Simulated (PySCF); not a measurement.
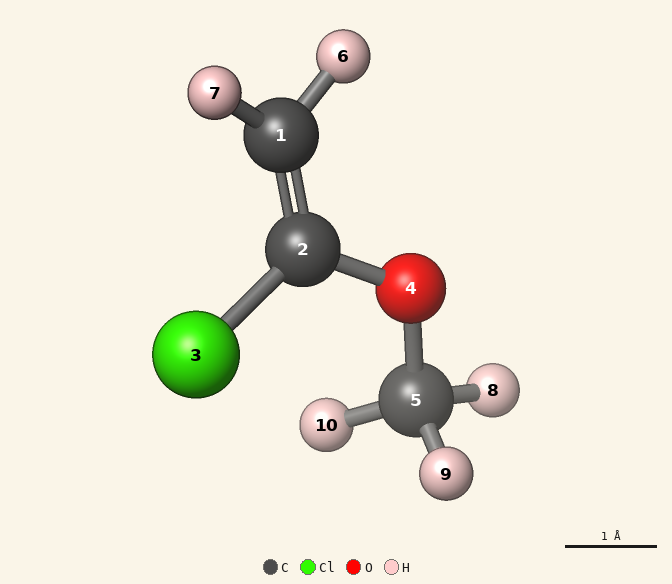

Orthographic view. Atoms fade into the background with distance from the viewer. Geometry: a frame of a GFN2-xTB molecular-dynamics simulation, not a minimum.

Give the geometry as a Z-matrix, atoms in numerical order, with these reference atoms: 2 to 1; 3 to 2, 1; 4 to 2, 1, 3; 5 to 4, 2, 1; 6 to 1, 2, 4; 7 to 1, 6, 2; 8 to 5, 4, 2; 9 to 5, 8, 4; 10 to 5, 9, 8.

```
C  
C    1   1.317
Cl   2   1.776   1   115.0
O    2   1.378   1   123.1   3  -168.1
C    4   1.421   2   120.3   1  -158.4
H    1   1.157   2   123.0   4    11.1
H    1   1.155   6   105.3   2   169.7
H    5   1.170   4   107.3   2   150.4
H    5   1.036   8   101.5   4  -121.6
H    5   1.147   9   108.5   8   115.7
```

Run time: the PBE0/pcSseg-1 NMR shielding run behind this (10 atoms in its input) needed 17 s on one thread (processor not recorded).
